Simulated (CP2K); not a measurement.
**C3H3F (SMILES CC#CF): PM6**

What is the vertical ionisation energy of C3H3F at PM6? 

Program for the calculation: CP2K 2026.2.

2 further runs of the same task are left out: 1 that didn't finish, 1 set aside as unsound or not needed.

## (1) The structure to begin with

C3H3F has 7 atoms, charge 0, and is taken as a singlet. SMILES: `CC#CF`. Geometry: relaxed at GFN2-xTB.

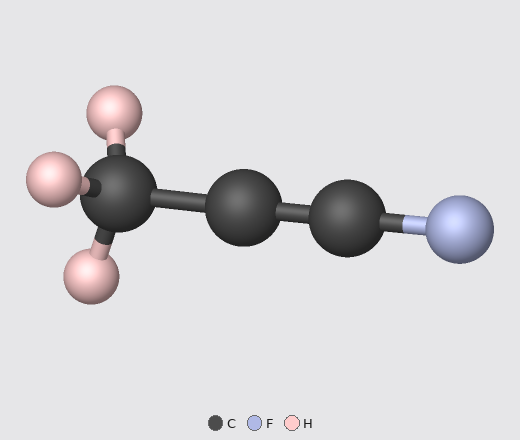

The structure, seen from a chosen angle (carbon dark grey, fluorine light blue, hydrogen pink).

## (2) A single-point energy at PM6

The input, molecule.xyz:

```xyz
7

C     -0.041820     0.983640    -0.066520
C      0.019070    -0.457030     0.041890
C      0.068410    -1.647660     0.116300
F      0.126050    -2.936770     0.194670
H     -0.142270     1.269510    -1.112750
H     -0.897920     1.363390     0.489630
H      0.868480     1.424910     0.336780
```

The input, molecule.inp:

```
&global
 project molecule
 run_type ENERGY
 print_level MEDIUM
&end global

&force_eval
 method QUICKSTEP
 &dft
  charge 0
  multiplicity 1
  &qs
   method PM6
   eps_default 1.0E-10
   &se
    &coulomb
     cutoff [angstrom] 50
     rc_range [angstrom] 0
    &end coulomb
    &exchange
     cutoff [angstrom] 50
     rc_range [angstrom] 0
    &end exchange
   &end se
  &end qs
  &poisson
   periodic NONE
   poisson_solver ANALYTIC
  &end poisson
  ! self-consistent field
  &scf
   scf_guess ATOMIC
   eps_scf 1.0E-07
   max_scf 100
   &diagonalization
    algorithm STANDARD
   &end diagonalization
   &mixing
    method DIRECT_P_MIXING
    alpha 0.4
   &end mixing
  &end scf
  ! extra output
  &print
   &moments
    periodic F
    reference COM
    max_moment 1
   &end moments
   &mo ON
    energies T
    occupation_numbers T
    ndigits 6
    &each
     qs_scf 0
    &end each
    add_last NUMERIC
   &end mo
   &hirshfeld OFF
   &end hirshfeld
  &end print
 &end dft
 ! atoms, cell and kinds
 &subsys
  &cell
   abc [angstrom] 17.8 20.4 17.6
   periodic NONE
  &end cell
  &topology
   coord_file_name molecule.xyz
   coord_file_format XYZ
   &center_coordinates
   &end center_coordinates
  &end topology
 &end subsys
&end force_eval
```

The run is started by

```sh
OMP_NUM_THREADS=1 cp2k.psmp -i molecule.inp -o molecule.out
```

The program printed:

```text
CP2K| version string:                                       CP2K version 2026.2
[...]
 GLOBAL| Method name                                                        CP2K
[...]
 GLOBAL| Run type                                                         ENERGY
[...]
                             - Atoms:                                          7
[...]
                             - Spherical basis functions:                     19
[...]
 Number of electrons:                                                         22
[...]
     1 P_Mix/Diag. 0.40E+00    0.0     0.95221371       -26.9861668861 -2.70E+01
[...]
    19 DIIS/Diag.  0.11E-06    0.0     0.00000010       -32.2414328093 -3.77E-12
  *** SCF run converged in    19 steps ***
  Core-core repulsion energy [eV]:                           1204.74363459501637
  Core Hamiltonian energy [eV]:                             -1429.71488323216249
  Two-electron integral energy [eV]:                        -1304.72551124332722
  Electronic energy [eV]:                                   -2082.07763885382610
  Total energy [eV]:                                         -877.33400425880961
  Atomic reference energy [eV]:                               877.33188856341314
  Heat of formation [kcal/mol]:                                -0.04878909875492
[...]
 SE_DIPOLE| Moment [Debye]          0.07135467      -1.70575911       0.12877290
 SE_DIPOLE| Derivative [a.u.]       0.00000000       0.00000000       0.00000000
 ENERGY| Total FORCE_EVAL ( QS ) energy [hartree]            -32.241432809284532
[...]
```

Wall time 1.3 s (1 thread of AMD EPYC 7R43 (Zen 3), shared host); peak memory 0.18 GiB.

## (3) The doublet cation

molecule.xyz is that of step 2.

The input, mol.inp:

```
&FORCE_EVAL
  METHOD QUICKSTEP
  &DFT
    CHARGE 1
    MULTIPLICITY 2
    UNRESTRICTED_KOHN_SHAM T
    &QS
      METHOD PM6
      EPS_DEFAULT 1.0E-10
      &SE
        &COULOMB
          CUTOFF [angstrom] 50
          RC_RANGE [angstrom] 0
        &END COULOMB
        &EXCHANGE
          CUTOFF [angstrom] 50
          RC_RANGE [angstrom] 0
        &END EXCHANGE
      &END SE
    &END QS
    &POISSON
      PERIODIC NONE
      POISSON_SOLVER ANALYTIC
    &END POISSON
    &SCF
      SCF_GUESS ATOMIC
      EPS_SCF 1.0E-07
      MAX_SCF 50
      &OT
        MINIMIZER DIIS
        PRECONDITIONER FULL_SINGLE_INVERSE
      &END OT
      &OUTER_SCF
        EPS_SCF 1.0E-07
        MAX_SCF 10
      &END OUTER_SCF
    &END SCF
    &PRINT
      &MOMENTS
        PERIODIC F
        REFERENCE COM
        MAX_MOMENT 1
      &END MOMENTS
      &MO_CUBES
        NLUMO 1
        NHOMO -1
        WRITE_CUBE F
      &END MO_CUBES
      &HIRSHFELD OFF
      &END HIRSHFELD
    &END PRINT
  &END DFT
  &SUBSYS
    &CELL
      ABC 17.8 20.4 17.6
      PERIODIC NONE
    &END CELL
    &TOPOLOGY
      COORD_FILE_NAME molecule.xyz
      COORD_FILE_FORMAT XYZ
      &CENTER_COORDINATES
      &END CENTER_COORDINATES
    &END TOPOLOGY
  &END SUBSYS
&END FORCE_EVAL

&GLOBAL
  PROJECT_NAME mol
  RUN_TYPE ENERGY
  PRINT_LEVEL MEDIUM
&END GLOBAL
```

The run is started by

```sh
OMP_NUM_THREADS=1 cp2k.psmp mol.inp > mol.out
```

The program printed:

```text
CP2K| version string:                                       CP2K version 2026.2
[...]
 GLOBAL| Method name                                                        CP2K
[...]
 GLOBAL| Run type                                                         ENERGY
[...]
                             - Atoms:                                          7
[...]
                             - Spherical basis functions:                     19
[...]
 Number of electrons:                                                         11
[...]
     1 OT DIIS     0.80E-01    0.0     0.22288666       -27.5256225436 -2.75E+01
[...]
    48 OT SD       0.80E-01    0.0     0.00000007       -31.8533019748 -9.00E-10
  *** SCF run converged in    48 steps ***
  Core-core repulsion energy [eV]:                           1204.74363459501637
  Core Hamiltonian energy [eV]:                             -1386.47230712000237
  Two-electron integral energy [eV]:                        -1370.08750921760225
  Electronic energy [eV]:                                   -2071.51606172880383
  Total energy [eV]:                                         -866.77242713378723
  Atomic reference energy [eV]:                               877.33188856341314
  Heat of formation [kcal/mol]:                               243.50698466999398
[...]
 SE_DIPOLE| Moment [Debye]          0.11584102      -3.05639675       0.34144835
 SE_DIPOLE| Derivative [a.u.]       0.00000000       0.00000000       0.00000000
 *** WARNING in qs_scf_post_se.F:140 :: Printing of MO cube files not ***
 *** implemented for Semi-Empirical method.                           ***
 ENERGY| Total FORCE_EVAL ( QS ) energy [hartree]            -31.853301974752288
[...]
```

Run time: 5.1 s. Hardware: 1 thread of AMD EPYC 7R43 (Zen 3), shared host; peak memory 0.18 GiB.

## (4) Outcome

At PM6:

| quantity | value |
| --- | --- |
| singlet C3H3F: total energy | -32.24143 Eh |
| singlet C3H3F: dipole moment | 1.71 D |
| singlet C3H3F: HOMO energy | -10.86 eV |
| singlet C3H3F: heat of formation | 0.0 kcal/mol |
| doublet cation: total energy | -31.85330 Eh |
| doublet cation: heat of formation | 243.5 kcal/mol |
| vertical ionisation energy (to the doublet cation) | 10.562 eV |

What this shows: The vertical ionisation energy comes to 10.56 eV (244 kcal/mol).
